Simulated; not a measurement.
## Ta$_{2}$N: single-point calculation

System: Ta$_{2}$N (Immm, 3 atoms in the cell).
Method: DFT PBE, scalar-relativistic, plane waves, PAW, spin-polarised.

The structure was made by a generator, so it may or may not be a known phase. Figures and captions count atoms from 1; the log counts them from 0 in places.

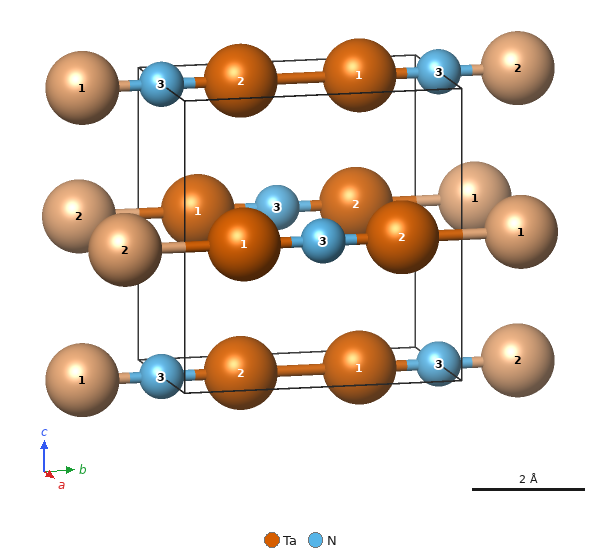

Figure 1. The structure as given in the input (ball-and-stick view of the cell 2 times as large as that of the calculation, set on its symmetry axes, seen slightly off an axis; neighbours outside the cell are drawn fainter; atoms are numbered from 1 in the order of the input). Near neighbours in the crystal (not all of them lie inside the picture): Ta has 1 N at 1.46 Å and 1 Ta at 2.19 Å; N has 2 Ta at 1.46 Å.

Input file:
```yaml
crystal:
  lattice:
    - [-1.7000947, 2.55563329, 2.65892782]
    - [1.7000947, -2.55563329, 2.65892782]
    - [1.7000947, 2.55563329, -2.65892782]
  atoms:
    - { symbol: Ta, position: [0.71440326, 0.5, 0.21440326], spin: 1.0 }
    - { symbol: Ta, position: [0.28559674, 0.5, 0.78559674], spin: 1.0 }
    - { symbol: "N", position: [0.0, 0.5, 0.5] }
basis:
  ecutwfc: 420
kpoints:
  mp_grid: { grid: [6, 6, 6] }
hamiltonian:
  xc: pbe
scf:
  occupations: { method: gaussian, width: 0.1 }
  lower_state_search: "off"
output:
  forces: true
  stress: true
  eigenvalues: true
  populations: true
magnetization:
  spin_polarized: true
```

Hardware: 1 thread of Intel Xeon @ 2.50GHz (Skylake/Cascade Lake), 32 GiB of memory available, shared host.

Launched with:
```bash
dft run input.yaml --threads 1 --pin off --max-ram 2560MiB --backend cpu --events-out ev --progress --plain --runs-dir out
```

The program's output:
```
Engine: dft, x86_64-unknown-linux-gnu
Pseudopotentials: kind: paw
Pseudopotential: Ta, paw, valence charge 13, recommended cutoff 420 eV (normal), Ta.paw
Pseudopotential: N, paw, valence charge 5, recommended cutoff 420 eV (normal), N.paw
Functional definition: PBE
  parameter kappa = 0.804
  parameter beta = 0.06672455060314922
  exchange = pbe_x(kappa = kappa, mu = beta*pi^2/3)
  correlation = pbe_c(beta = beta)
Crystal: 3 atoms, lattice volume = 46.210 Å³
Basis set: ecut = 420 eV, 905 PW (Γ), exchange–correlation on 60×60×60 points (8 copies of the dense FFT grid, shifted against one another)
Bands: 21, of which v1, the nominal top of the filled ones, is band 16 counted from 1 (15 counted from 0)
Symmetry: 8 space group operations
Space group: Immm (ITA 71), of the structure as read, at distance tolerance 3.6e-5 Å
Magnetic group: BNS 71.533 (UNI 631), of the structure as read, at distance tolerance 3.6e-5 Å
k-points: 46 of 216
Non-local potential: Ta, projectors of the file, l = 0: 3, l = 1: 2, l = 2: 2, l = 3: 1
Non-local potential: N, projectors of the file, l = 0: 2, l = 1: 2, l = 2: 1
PAW form: soft (Blöchl's): semilocal exchange-correlation on the pseudo side does not see the compensation charge
PAW one-centre angular grid: Ta, 590 points (default); XC on 64 Gauss nodes
PAW one-centre angular grid: N, 110 points (default); XC on 64 Gauss nodes
Initial density: superposition of atomic densities (chi_scale 0.1, normalization cell, long waves kept (reshape's long-wave potential 0.00 eV rms))
Starting moments: Σ|m| = 2 μB on 2 of 3 sites
Initial wavefunctions: pseudopotential atomic-orbital guess
Functional: x = pbe(κ = 0.804, μ = 0.2195149727645171), c = pbe(β = 0.06672455060314922)
SCF iter   1: F=—  HF=-20235.045561 eV  |F-HF|=—  |Δ(HF+E_count)|=         —  Δρ=7.83e-2 (↑6.77e-2 ↓7.83e-2)  dr2=5.97e0  dr2_m=6.22e-1  M=0.265 μB ∫|m|=0.314 μB  β_m=0.30  ethr=3.10e-3  ⟨swp⟩=5.2  Hψ=8734  notcnv=0
preconditioner: auto → Kerker (q_TF=auto, 2.553 Å⁻¹)  [metal: Δε(μ)=0.054 eV  Ē_g=9.308 eV  σ=0.100 eV  W_gap=0.29  n_scr=16 (ndim 8)  ℏωp=21.2 eV  f_vac=0.000  D(μ)=1.24/eV (n_scr^D=8)]
spin=Collinear: Kerker preconditioning applied to the charge; magnetization (m = ρ↑ − ρ↓) channel mixes plain (no charge-response kernel on spin).
SCF iter   2: F=—  HF=-20234.034407 eV  |F-HF|=—  |Δ(HF+E_count)|=    1.01e0  Δρ=5.23e-2 (↑4.25e-2 ↓5.23e-2)  dr2=2.61e0  dr2_m=3.16e-1  M=0.230 μB ∫|m|=0.270 μB  β_m=0.30  ethr=3.10e-3  ⟨swp⟩=2.0  Hψ=3770  notcnv=0  defer=85
SCF iter   3: F=—  HF=-20233.311274 eV  |F-HF|=—  |Δ(HF+E_count)|=   7.23e-1  Δρ=2.65e-2 (↑1.81e-2 ↓2.65e-2)  dr2=4.51e-1  dr2_m=1.42e-1  M=0.311 μB ∫|m|=0.329 μB  β_m=0.30  ethr=3.10e-3  ⟨swp⟩=2.5  Hψ=4056  notcnv=0  defer=92
SCF iter   4: F=—  HF=-20233.199412 eV  |F-HF|=—  |Δ(HF+E_count)|=   1.12e-1  Δρ=1.34e-2 (↑1.30e-2 ↓1.34e-2)  dr2=2.08e-2  dr2_m=6.98e-2  M=0.317 μB ∫|m|=0.328 μB  β_m=0.30  ethr=1.46e-3  ⟨swp⟩=2.2  Hψ=3508  notcnv=0  defer=92
SCF iter   5: F=—  HF=-20233.208615 eV  |F-HF|=—  |Δ(HF+E_count)|=   9.20e-3  Δρ=9.91e-3 (↑9.91e-3 ↓9.53e-3)  dr2=9.78e-3  dr2_m=3.76e-2  M=0.283 μB ∫|m|=0.291 μB  β_m=0.30  ethr=6.70e-5  ⟨swp⟩=2.4  Hψ=2816  notcnv=0  defer=92
SCF iter   6: F=—  HF=-20233.215324 eV  |F-HF|=—  |Δ(HF+E_count)|=   6.71e-3  Δρ=7.15e-3 (↑6.94e-3 ↓7.15e-3)  dr2=8.28e-4  dr2_m=2.07e-2  M=0.250 μB ∫|m|=0.257 μB  β_m=0.30  ethr=3.16e-5  ⟨swp⟩=2.9  Hψ=3422  notcnv=0  defer=92
SCF iter   7: F=—  HF=-20233.219477 eV  |F-HF|=—  |Δ(HF+E_count)|=   4.15e-3  Δρ=5.32e-3 (↑5.32e-3 ↓5.22e-3)  dr2=3.00e-4  dr2_m=1.17e-2  M=0.223 μB ∫|m|=0.229 μB  β_m=0.30  ethr=2.67e-6  ⟨swp⟩=2.4  Hψ=3150  notcnv=0  defer=92
Mixer restart at iter 7: flushing history
spin-set hold released at iteration 7 (site moments contracting): the magnetisation degrees of freedom join the quasi-Newton model from the next iteration; the mixer history was flushed
SCF iter   8: F=—  HF=-20233.221917 eV  |F-HF|=—  |Δ(HF+E_count)|=   2.44e-3  Δρ=4.05e-3 (↑4.05e-3 ↓3.96e-3)  dr2=1.88e-4  dr2_m=6.73e-3  M=0.199 μB ∫|m|=0.203 μB  β_m=0.65  ethr=9.68e-7  ⟨swp⟩=2.2  Hψ=2222  notcnv=0  defer=92
SCF iter   9: F=—  HF=-20233.226361 eV  |F-HF|=—  |Δ(HF+E_count)|=   4.44e-3  Δρ=6.90e-4 (↑6.90e-4 ↓6.84e-4)  dr2=1.16e-5  dr2_m=1.98e-4  M=0.096 μB ∫|m|=0.098 μB  β_m=0.82  ethr=6.07e-7  ⟨swp⟩=2.2  Hψ=3292  notcnv=0  defer=92
SCF iter  10: F=—  HF=-20233.226936 eV  |F-HF|=—  |Δ(HF+E_count)|=   5.75e-4  Δρ=3.86e-4 (↑3.86e-4 ↓3.74e-4)  dr2=1.76e-6  dr2_m=6.09e-5  M=0.055 μB ∫|m|=0.056 μB  β_m=0.91  ethr=3.75e-8  ⟨swp⟩=3.0  Hψ=3786  notcnv=0  defer=92
SCF iter  11: F=—  HF=-20233.227198 eV  |F-HF|=—  |Δ(HF+E_count)|=   2.62e-4  Δρ=8.10e-5 (↑7.66e-5 ↓8.10e-5)  dr2=1.31e-6  dr2_m=2.26e-6  M=0.008 μB ∫|m|=0.008 μB  β_m=0.96  ethr=5.66e-9  ⟨swp⟩=3.4  Hψ=4599  notcnv=0  defer=92
SCF iter  12: F=—  HF=-20233.227206 eV  |F-HF|=—  |Δ(HF+E_count)|=   7.59e-6  Δρ=3.22e-5 (↑2.85e-5 ↓3.22e-5)  dr2=8.39e-7  dr2_m=2.19e-7  M=0.001 μB ∫|m|=0.001 μB  β_m=0.98  ethr=4.24e-9  ⟨swp⟩=2.7  Hψ=3456  notcnv=0  defer=92
iter 13 did not close the SCF: its close was put off for a magnetic moment that had not settled (scf_convergence_deferred on its scf_iter line)
SCF iter  13: F=-20233.227206 eV  HF=-20233.227206 eV  |F-HF|=3.34e-8  |Δ(HF+E_count)|=   4.34e-7  Δρ=8.45e-6 (↑7.80e-6 ↓8.45e-6)  dr2=3.49e-8  dr2_m=2.18e-8  M=-0.001 μB ∫|m|=0.001 μB  β_m=0.99  ethr=3.23e-10  ⟨swp⟩=7.4  Hψ=10340  notcnv=0
iter 14 did not close the SCF: its close was put off for a magnetic moment that had not settled (scf_convergence_deferred on its scf_iter line)
SCF iter  14: F=-20233.227206 eV  HF=-20233.227206 eV  |F-HF|=1.86e-10  |Δ(HF+E_count)|=   9.87e-8  Δρ=1.71e-6 (↑1.71e-6 ↓1.52e-6)  dr2=2.94e-9  dr2_m=7.77e-10  M=0.000 μB ∫|m|=0.000 μB  β_m=0.99  ethr=1.12e-10  ⟨swp⟩=2.7  Hψ=6925  notcnv=0
SCF iter  15: F=-20233.227206 eV  HF=-20233.227206 eV  |F-HF|=2.91e-11  |Δ(HF+E_count)|=   1.87e-9  Δρ=3.03e-7 (↑3.03e-7 ↓2.73e-7)  dr2=7.89e-11  dr2_m=2.27e-11  M=0.000 μB ∫|m|=0.000 μB  ethr=9.48e-12  ⟨swp⟩=1.2  Hψ=5442  notcnv=0
WARN: the starting moments were not kept: the SCF closed with an absolute magnetisation of 3.1e-5 μB, where they sum to 2 μB in size (2 sites). That is at most 0.1 of that sum. Measured as dr2_m measures the in/out step, that magnetisation stands 8.7e-11 eV from none, at or under the dr2_threshold of 1.0e-7 eV: it is no larger than a step whose dr2_m would equal this threshold. The system may hold no moment; this SCF shows only that its start led to no more than that. To try another start: raise the starting moments (crystal.atoms[].spin, magnetization.per_species, magnetization.initial_magnetization, or on a non-collinear deck that types none of these the spinor_matrix: blocks that start its atoms; where the total moment is fixed, keep their sum and leave initial_magnetization as it is; typed ones take the place of any that the run laid by itself, positive ones on a crystal's lanthanoids without a Hubbard term where scf.initial_density.shell_occupations: [] is typed) or, if the notice of its spin-set hold's release reads "site moments contracting" or "site moments show no strong build", lengthen the hold (scf.mixing.spin_hold: { on: { confirm: 4 } }). Each may lead to a state that holds a moment. A second SCF, from the converged charge density, with the starting moments and any scf.initial_density.shell_occupations laid on it anew, would have followed, and was not run: the deck does not ask for one (magnetization.retry_lost_moments is false, the default). To let it run, set magnetization.retry_lost_moments: true and run the deck again, where that key's refused combinations let it; where memory then withholds it, that run's warning says so.
SCF 1 converged in 15 iterations: F = -20233.227206 eV  dr2 = 7.89e-11
  greatest PAW one-centre occupation: 0.999 electrons in one spin orbital (limit 2), on the Ta atom at site 1 (counted from 0), in its partial waves of l = 0
```

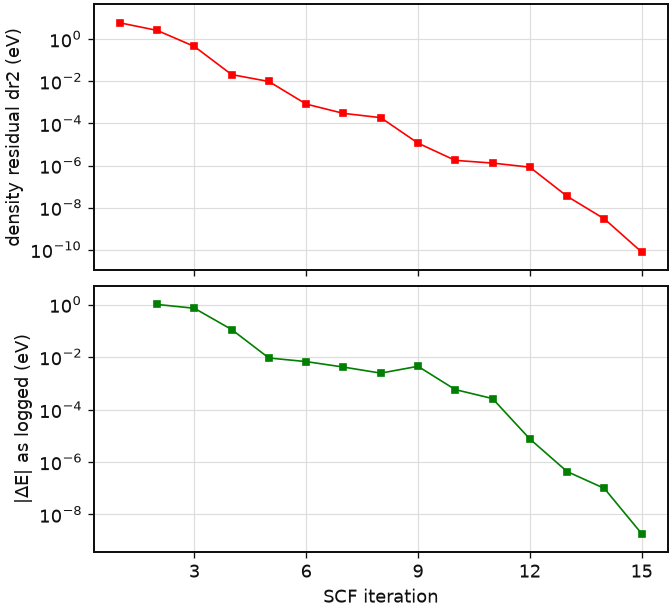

Figure 2. Convergence of the self-consistent field: density residual dr2 and size of the energy change against the SCF iteration. The residual falls at every step.

```
SCF converged after 15 iterations
Magnetization: 0.0000 μB (15.5000 up, 15.5000 down)
Absolute magnetization: 0.0000 μB (∫|ρ↑−ρ↓|, with the PAW one-centre terms)
Spin contamination: 0.0000 ħ² per cell (⟨S²⟩ above its minimum at these occupations)
Per-site moments (μB) at R_I (Å): [(1.8747895995968932e-6, 0.6021514424140666), (1.8747895995807907e-6, 0.6021514424140665), (-5.248055347186689e-8, 0.6021514424140665)]
Free energy (F): -20233.227206 eV
Harris-Foulkes:  -20233.227206 eV  (|F-HF|=2.91e-11)
Internal energy: -20233.210573 eV  (E = F + TS)
E sigma→0 (E₀):  -20233.218890 eV
Entropy (-TS):   -0.016633 eV (-5.544 meV/atom)
Fermi energy:    16.074230 eV
--- Per-component energies (eV) ---
  E_band       = -272.464650
  E_kinetic    = 904.184761
  E_local      = -1874.855244  (includes V_loc(G=0)·N_el)
  E_nonlocal   = 99.360830
  E_hartree    = 674.770156
  E_xc         = -502.348916
  E_vxc        = -491.118209  (∫ρ·V_xc dr)
  E_paw        = -16933.133170  (= ΣΔE_a)
  E_vpaw       = -259.577508  (= ΣTr[D̂ρ^β])
  E_aug_tail   = 0.000390  (compensation charges beyond the density's cutoff)
  E_ewald      = -2601.189380
  E_smearing   = -0.016633  (= −TS)
  E_closure    = 0.000000  (closes the sum)
  Σ components = -20233.227206   (vs F -20233.227206, Δ=0.00e0)
--- Forces (eV/Å), atoms counted from 1 ---
  atom   1  Ta     0.00000000   -24.56178264     0.00000000
  atom   2  Ta    -0.00000000    24.56178264     0.00000000
  atom   3  N      0.00000000    -0.00000000     0.00000000
  max |Σ_I F_I| component: 7.89e-30 eV/Å
--- Stress (GPa, compression-positive) ---
      -11.337813      -0.000000      -0.000000
       -0.000000     423.203313       0.000000
       -0.000000       0.000000       1.095791
  P = ⅓ Tr σ = 137.6538 GPa (1376.538 kbar)
--- Band table (eV; the first three rows and the last of 92) ---
  k-point 0 ↑: bands = ["-51.7276", "-51.2710", "-21.8556", "-18.8908", "-18.0698", "-17.9515", "-17.7878", "-17.6505", "0.7577", "7.2191", "8.3561", "9.7042", "13.3391", "15.1713", "15.4928", "16.5699", "19.7176", "19.8903", "20.5586", "20.8491", "20.9024"]
  k-point 1 ↑: bands = ["-51.7222", "-51.2740", "-21.7727", "-19.0279", "-18.1022", "-17.9805", "-17.7628", "-17.6981", "1.2863", "7.5492", "8.2395", "10.3537", "12.2381", "14.9601", "15.5652", "17.0466", "17.7565", "18.0643", "19.0735", "21.9663", "22.7160"]
  k-point 2 ↑: bands = ["-51.7110", "-51.2799", "-21.5830", "-19.3220", "-18.1608", "-18.0243", "-17.7977", "-17.7270", "2.6108", "8.1848", "8.3393", "9.7120", "12.2704", "14.6615", "15.4691", "16.0271", "16.2949", "17.0919", "18.8766", "20.9439", "24.3580"]
  k-point 45 ↓: bands = ["-51.7012", "-51.2960", "-21.9281", "-18.8587", "-18.3804", "-18.2056", "-17.5296", "-17.4111", "1.0902", "8.6832", "8.7983", "12.2135", "12.3650", "14.8984", "15.8489", "16.5297", "17.2206", "18.6350", "19.7184", "19.7696", "19.9544"]
--- Löwdin populations: 3 sites ---
  site symbol       q [e]    m [muB]
     0     Ta     12.8234     0.0000
     1     Ta     12.8234     0.0000
     2      N      5.1448    -0.0000
  spilling = 0.006725 (of n_electrons = 31.000000)
```

File populations.tsv:
```
# site	symbol	l	j	q_up	q_dn
# orbitals = lowdin
# n_electrons = 31.000000
# spilling = 0.006725
0	Ta	0_5S	-	0.935429	0.935429
0	Ta	0_6S	-	0.445909	0.445909
0	Ta	1_5P	-	2.925695	2.925695
0	Ta	2_5D	-	2.104656	2.104642
1	Ta	0_5S	-	0.935429	0.935429
1	Ta	0_6S	-	0.445909	0.445909
1	Ta	1_5P	-	2.925695	2.925695
1	Ta	2_5D	-	2.104656	2.104642
2	N	0_2S	-	0.644869	0.644869
2	N	1_2P	-	1.927536	1.927536
```

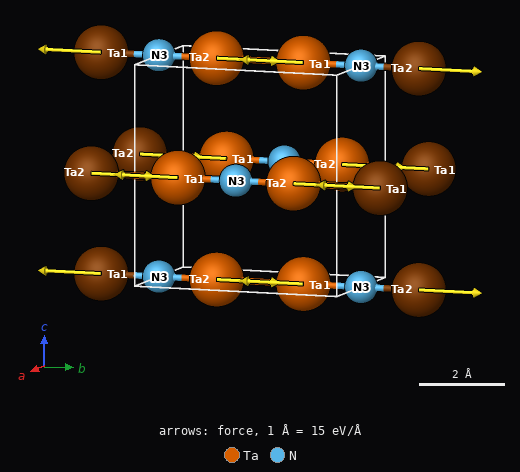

Figure 3. Forces on the atoms as yellow arrows (ball-and-stick view of the cell 2 times as large as that of the calculation, set on its symmetry axes, seen slightly off an axis; neighbours outside the cell are drawn fainter; atoms are numbered from 1 in the order of the input). The largest act on Ta1, Ta2 (24.56 eV/Å). The geometry is not a stationary point of this energy.

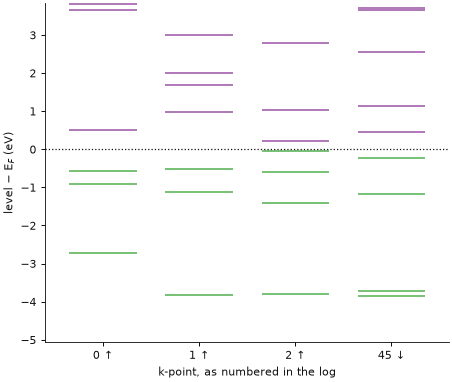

Figure 4. Kohn–Sham levels near the Fermi level (dotted) at the few k-points that the log prints; levels within 0.02 eV of each other stand side by side. The system is metallic on the full mesh.

Summary:

- outcome: converged
- space group (tolerance 0.01 Å): Immm (71)
- electrons treated: 31
- free energy: −20233.2272 eV
- Fermi energy: 16.074 eV
- gap on the k-point mesh: none (metallic)
- net moment of the cell: 0.00 μB
- integrated absolute moment: 0.00 μB
- pressure: 137.65 GPa
- largest force (length of the vector): 24.562 eV/Å
- wall time: 10 s
- peak memory: 0.43 GiB

Remarks:

The program warns: some starting moments were not kept. Spin–orbit coupling is left out, which matters for Ta.
